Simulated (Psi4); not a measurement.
Single-point calculation of C₂H₄NOSi (part 1 of 2)

C₂H₄NOSi, multiplicity 2, SMILES C[SiH]N=C=O, computed with HF/def2-SVP, UHF (Psi4 1.11).

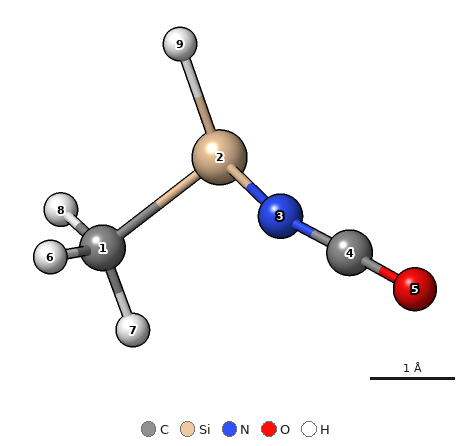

*The structure (ball-and-stick view, seen at a tilt; atoms are numbered from 1 in the order of the input).*

Bond lengths as drawn: C–H 0.93 to 1.09 Å, C–N 1.19 Å, C–O 1.17 Å, C–Si 1.87 Å, H–Si 1.49 Å and N–Si 1.71 Å.

### Input file (job.py)
```python
import psi4

psi4.set_memory(1600000000)
psi4.set_num_threads(1)
psi4.core.set_output_file('output.dat', False)

with open('c2h4nosi.xyz') as f:
    atoms = ''.join(f.readlines()[2:])
geom = psi4.geometry('0 2\n' + atoms + 'symmetry c1')

psi4.set_options(dict(basis='def2-SVP', reference='uhf'))

psi4.set_options({'reference': 'uhf', 'stability_analysis': 'follow', 'max_attempts': 5})
psi4.energy("scf")
psi4.set_options({'stability_analysis': 'none', 'guess': 'read', 'guess_mix': False})

energy_value = psi4.energy("scf", molecule=geom)
print(f'scf energy: {energy_value:.10f} Eh')
```

### File c2h4nosi.xyz
```
9
C2H4NOSi
C     -0.102406     0.872603     1.313130
Si     0.109294     0.653403    -0.527070
N      0.275394    -1.015097    -0.886770
C      0.100694    -2.086197    -1.385870
O     -0.045706    -3.144997    -1.851070
H      0.625000     0.510600     1.765400
H     -1.009706     0.378703     1.665430
H     -0.169806     1.934703     1.559230
H      1.332894     1.338803    -1.030670
```

Run as:
```bash
python job.py
```

### The program's output
```
=> Loading Basis Set <=

    Name: DEF2-SVP
    Role: ORBITAL
    Keyword: BASIS

         ---------------------------------------------------------
                                   SCF
                              UHF Reference
                        1 Threads,   1525 MiB Core
         ---------------------------------------------------------

  ==> Geometry <==

    Molecular point group: c1
    Full point group: C1

    Geometry (in Angstrom), charge = 0, multiplicity = 2:

       Center              X                  Y                   Z               Mass
    ------------   -----------------  -----------------  -----------------  -----------------
         C           -0.183178512131     1.530764434893     1.936963041305    12.000000000000
         SI           0.028521487869     1.311564434893     0.096763041305    27.976926534650
         N            0.194621487869    -0.356935565107    -0.262936958695    14.003074004430
         C            0.019921487869    -1.428035565107    -0.762036958695    12.000000000000
         O           -0.126478512131    -2.486835565107    -1.227236958695    15.994914619570
         H            0.544227487869     1.168761434893     2.389233041305     1.007825032230
         H           -1.090478512131     1.036864434893     2.289263041305     1.007825032230
         H           -0.250578512131     2.592864434893     2.183063041305     1.007825032230
         H            1.252121487869     1.996964434893    -0.406836958695     1.007825032230

  Running in c1 symmetry.

  Rotational constants: A =      0.55076  B =      0.05920  C =      0.05450 [cm^-1]
  Rotational constants: A =  16511.48649  B =   1774.83689  C =   1633.75445 [MHz]
  Nuclear repulsion =  191.518107420775209

  Charge       = 0
  Multiplicity = 2
  Electrons    = 45
  Nalpha       = 23
  Nbeta        = 22

  ==> Algorithm <==

  SCF Algorithm Type is DF.
  DIIS enabled.
  MOM disabled.
  Fractional occupation disabled.
  Guess Type is SAD.
  Energy threshold   = 1.00e-06
  Density threshold  = 1.00e-06
  Integral threshold = 1.00e-12

  ==> Primary Basis <==

  Basis Set: DEF2-SVP
    Blend: DEF2-SVP
    Number of shells: 44
    Number of basis functions: 94
    Number of Cartesian functions: 99
    Spherical Harmonics?: true
    Max angular momentum: 2

   => Loading Basis Set <=

    Name: (DEF2-SVP AUX)
    Role: JKFIT
    Keyword: DF_BASIS_SCF

  ==> Integral Setup <==

  DFHelper Memory: AOs need 0.034 GiB; user supplied 1.118 GiB.
  SCF_SUBTYPE=INCORE selected. In-core MEM_DF algorithm will be used.
  Using in-core AOs.

  ==> MemDFJK: Density-Fitted J/K Matrices <==

    J tasked:                   Yes
    K tasked:                   Yes
    wK tasked:                   No
    Memory [MiB]:              1144
    Algorithm:                 Core
    Schwarz Cutoff:           1E-12
    Mask sparsity (%):       7.6053
    Fitting Condition:        1E-10

   => Auxiliary Basis Set <=

  Basis Set: (DEF2-SVP AUX)
    Blend: DEF2-UNIVERSAL-JKFIT
    Number of shells: 162
    Number of basis functions: 504
    Number of Cartesian functions: 599
    Spherical Harmonics?: true
    Max angular momentum: 4

  Minimum eigenvalue in the overlap matrix is 3.0767883999E-03.
  Reciprocal condition number of the overlap matrix is 5.7057172560E-04.
    Using symmetric orthogonalization.

  ==> Pre-Iterations <==

  SCF Guess: Superposition of Atomic Densities via on-the-fly atomic UHF (no occupation information).

   -------------------------
    Irrep   Nso     Nmo
   -------------------------
     A         94      94
   -------------------------
    Total      94      94
   -------------------------

  ==> Iterations <==

                           Total Energy        Delta E     RMS |[F,P]|

   @DF-UHF iter SAD:  -495.11193356598915   -4.95112e+02   0.00000e+00
   @DF-UHF iter   1:  -495.90777029111359   -7.95837e-01   5.72217e-03 DIIS/ADIIS
   @DF-UHF iter   2:  -496.01400204537765   -1.06232e-01   3.20860e-03 DIIS/ADIIS
   @DF-UHF iter   3:  -496.05142934329916   -3.74273e-02   5.83976e-04 DIIS/ADIIS
   @DF-UHF iter   4:  -496.05373404251276   -2.30470e-03   2.13892e-04 DIIS/ADIIS
   @DF-UHF iter   5:  -496.05409740752890   -3.63365e-04   6.90602e-05 DIIS
   @DF-UHF iter   6:  -496.05413490040348   -3.74929e-05   3.16550e-05 DIIS
   @DF-UHF iter   7:  -496.05414553020296   -1.06298e-05   9.60370e-06 DIIS
   @DF-UHF iter   8:  -496.05414732566192   -1.79546e-06   4.33495e-06 DIIS
   @DF-UHF iter   9:  -496.05414770962403   -3.83962e-07   2.05098e-06 DIIS
   @DF-UHF iter  10:  -496.05414779717904   -8.75550e-08   1.02553e-06 DIIS
   @DF-UHF iter  11:  -496.05414782348032   -2.63013e-08   3.99711e-07 DIIS
  Energy and wave function converged.

    Wavefunction stable under totally symmetric rotations.
    Lowest totally symmetric eigenvalue: 0.133223
    Lowest UHF->UHF stability eigenvalues:
       A 0.133223

    Stability analysis over.

  ==> Post-Iterations <==

   @Spin Contamination Metric:   3.967522850E-03
   @S^2 Expected:                7.500000000E-01
   @S^2 Observed:                7.539675229E-01
   @S   Expected:                5.000000000E-01
   @S   Observed:                5.000000000E-01

    Orbital Energies [Eh]
    ---------------------

    Alpha Occupied:

       1A    -68.793882     2A    -20.601927     3A    -15.578226
       4A    -11.411485     5A    -11.213307     6A     -6.162838
       7A     -4.278738     8A     -4.270700     9A     -4.269094
      10A     -1.447772    11A     -1.242121    12A     -0.981360
      13A     -0.823276    14A     -0.718723    15A     -0.654914
      16A     -0.651543    17A     -0.622449    18A     -0.600988
      19A     -0.561984    20A     -0.501842    21A     -0.479577
      22A     -0.433702    23A     -0.325742

    Alpha Virtual:

      24A      0.150737    25A      0.162911    26A      0.188773
      27A      0.222326    28A      0.238022    29A      0.254963
      30A      0.265425    31A      0.282488    32A      0.289960
      33A      0.346295    34A      0.480923    35A      0.506694
      36A      0.546303    37A      0.559523    38A      0.560866
      39A      0.640305    40A      0.653305    41A      0.665260
      42A      0.714907    43A      0.729551    44A      0.786120
      45A      0.799952    46A      0.821277    47A      0.844091
      48A      0.877578    49A      0.900377    50A      0.973224
      51A      1.003898    52A      1.093814    53A      1.138968
      54A      1.162819    55A      1.176507    56A      1.190872
      57A      1.269151    58A      1.381283    59A      1.393424
      60A      1.465593    61A      1.485017    62A      1.506534
      63A      1.549071    64A      1.802665    65A      1.807873
      66A      1.809856    67A      1.832486    68A      1.854149
      69A      1.875282    70A      1.933421    71A      1.960397
      72A      2.047839    73A      2.096701    74A      2.135923
      75A      2.277073    76A      2.371270    77A      2.397946
      78A      2.530166    79A      2.546890    80A      2.625659
      81A      2.808522    82A      2.871113    83A      2.915005
      84A      2.955122    85A      3.014211    86A      3.014880
      87A      3.106664    88A      3.138130    89A      3.273975
      90A      3.688974    91A      3.762062    92A      3.818443
      93A      3.854499    94A      4.241912

    Beta Occupied:

       1A    -68.788033     2A    -20.600181     3A    -15.578102
       4A    -11.410753     5A    -11.211915     6A     -6.153881
       7A     -4.267029     8A     -4.265411     9A     -4.257607
      10A     -1.444491    11A     -1.237791    12A     -0.974095
      13A     -0.809418    14A     -0.715079    15A     -0.650192
      16A     -0.643250    17A     -0.604484    18A     -0.589505
      19A     -0.552898    20A     -0.494385    21A     -0.459566
      22A     -0.428718

    Beta Virtual:

      23A      0.056198    24A      0.164407    25A      0.188127
      26A      0.203113    27A      0.231027    28A      0.246858
      29A      0.261296    30A      0.274222    31A      0.294638
      32A      0.309443    33A      0.359137    34A      0.495570
      35A      0.523094    36A      0.567170    37A      0.573765
      38A      0.600163    39A      0.645512    40A      0.658750
      41A      0.681491    42A      0.737403    43A      0.742933
      44A      0.804128    45A      0.826633    46A      0.831887
      47A      0.872931    48A      0.881011    49A      0.901839
      50A      0.977749    51A      1.008649    52A      1.102197
      53A      1.143002    54A      1.166912    55A      1.180671
      56A      1.194287    57A      1.273666    58A      1.387893
      59A      1.394402    60A      1.468891    61A      1.487420
      62A      1.511479    63A      1.552420    64A      1.806486
      65A      1.811002    66A      1.813034    67A      1.833270
      68A      1.861664    69A      1.876631    70A      1.937903
      71A      1.964731    72A      2.048998    73A      2.098124
      74A      2.139058    75A      2.279568    76A      2.376887
      77A      2.400972    78A      2.530121    79A      2.547522
      80A      2.628126    81A      2.810506    82A      2.872810
      83A      2.915852    84A      2.957862    85A      3.018397
      86A      3.019103    87A      3.107885    88A      3.139557
      89A      3.274974    90A      3.690915    91A      3.763567
      92A      3.819148    93A      3.857232    94A      4.242995

    Final Occupation by Irrep:
              A
    DOCC [    22 ]
    SOCC [     1 ]
    NA   [    23 ]
    NB   [    22 ]

  @DF-UHF Final Energy:  -496.05414782348032

   => Energetics <=

    Nuclear Repulsion Energy =            191.5181074207752090
    One-Electron Energy =               -1062.3815544011965812
    Two-Electron Energy =                 374.8092991569410515
    Total Energy =                       -496.0541478234803208

  UHF NO Occupations:
  HONO-2 :   21  A 1.9996283
  HONO-1 :   22  A 1.9985702
  HONO-0 :   23  A 1.0000000
  LUNO+0 :   24  A 0.0014298
  LUNO+1 :   25  A 0.0003717
  LUNO+2 :   26  A 0.0000658
  LUNO+3 :   27  A 0.0000326

Computation Completed

Properties will be evaluated at   0.000000,   0.000000,   0.000000 [a0]

Properties computed using the SCF density matrix

 Multipole Moments:

 ------------------------------------------------------------------------------------
     Multipole            Electronic (a.u.)      Nuclear  (a.u.)        Total (a.u.)
 ------------------------------------------------------------------------------------
```

Time and hardware: the Psi4 run behind this (9 atoms in its input, one SCF iteration) took 14 s of wall time on one thread of AMD EPYC 7R43 (Zen 3). The host was shared with other jobs.
